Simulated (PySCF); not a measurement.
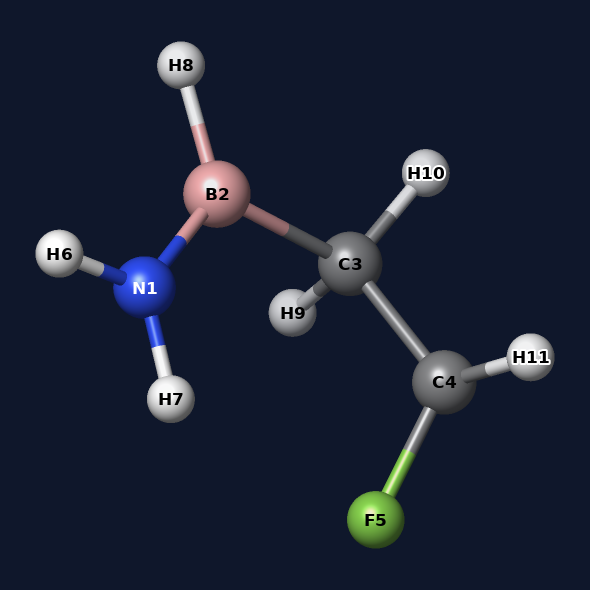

The species is neutral and a spin doublet. Computed geometry: GFN2-xTB optimisation. No frequency run is at hand to confirm it as a minimum. Level of theory: UKS B3LYP, pcH-1 on B C F H N, non-relativistic (PySCF 2.14.0). Fermi-contact and spin-dipolar terms alone, no spin-orbit part.

### Which nucleus has the largest dipolar (anisotropic) hyperfine coupling?

19F at F5: principal values −239.0, −201.9, 440.9 MHz.

List the isotropic and dipolar parts for the nuclei with the largest dipolar parts, one of each equivalent set.

| atom | isotope | a_iso (MHz) | dipolar part (MHz) |
| --- | --- | --- | --- |
| F5 | 19F | 163.9 | −239.0, −201.9, 440.9 |
| C4 | 13C | 203.8 | −83.1, −80.3, 163.4 |
| H11 | 1H | −32.8 | −36.5, −2.6, 39.2 |
| B2 | 11B | 72.1 | −5.7, −4.9, 10.6 |
| H9 | 1H | 60.1 | −5.4, −5.1, 10.5 |
| H10 | 1H | 18.5 | −5.6, −4.9, 10.5 |
| C3 | 13C | −24.9 | −5.2, −3.2, 8.4 |
| H7 | 1H | 1.3 | −3.6, −2.2, 5.8 |

The geometry is semi-empirical. Around B such bond lengths and angles can be off by a tenth of an ångström or more and by several degrees, and values that hang on the shape move with them.

Run time: the PySCF run behind this (11 atoms in its input) took 22 s (wall time) on one thread of Arm Neoverse V1, with a peak memory of 0.66 GiB. The host was shared, so the time is rough.
